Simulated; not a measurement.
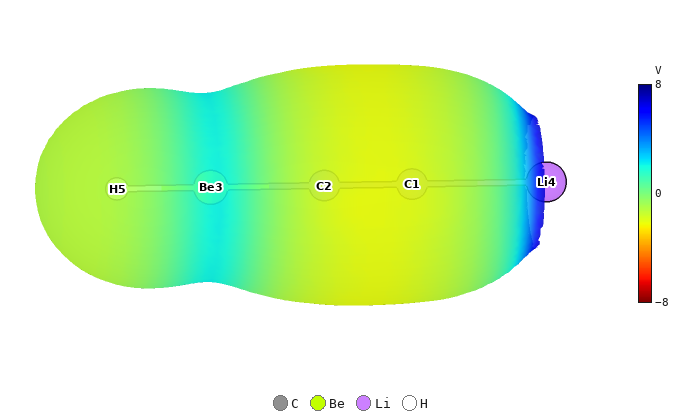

Figure. C$_{2}$HBeLi. The molecular electrostatic potential painted on the density surface at 0.004 e/bohr³, seen across its widest extent; the colour scale runs from red (negative) to blue (positive).

Geometry: r2SCAN-D4/def2-SVP.

Computed with isolated molecule in a Gaussian basis; Kohn-Sham density functional theory, functional PBE0.

The calculation's input:

```
crystal:
  periodic: [false, false, false]
  atoms:
    - {symbol: C, position_ang: [0.000000, 0.000000, -1.283154]}
    - {symbol: C, position_ang: [0.000000, 0.000000, -0.032909]}
    - {symbol: Be, position_ang: [0.000000, 0.000000, 1.588331]}
    - {symbol: Li, position_ang: [0.000000, 0.000000, -3.199029]}
    - {symbol: H, position_ang: [0.000000, 0.000000, 2.926761]}
basis:
  gaussian:
    orbitals: def2-TZVPD
hamiltonian:
  xc: pbe0
output:
  forces: true
  orbitals: {seedname: orbitals}
```

Run with:

```sh
dft run input.yaml --threads 1 --pin off --max-ram 2610MiB --events-out events.jsonl --progress --plain --runs-dir runs
```

> Which sites attract a positive test charge, and which a negative one?

A positive charge is drawn to the negative regions and a negative charge to the positive ones. The most negative region (about −2.2 V, or −51 kcal/mol for a unit charge) lies over C1 and C2, the most positive (about +6.5 V, or +150 kcal/mol for a unit charge) over Li4.

The run behind this (5 atoms in its input) needed 3.3 s of wall time on one thread of Arm Neoverse V2. The host was shared, and the program was a development build.
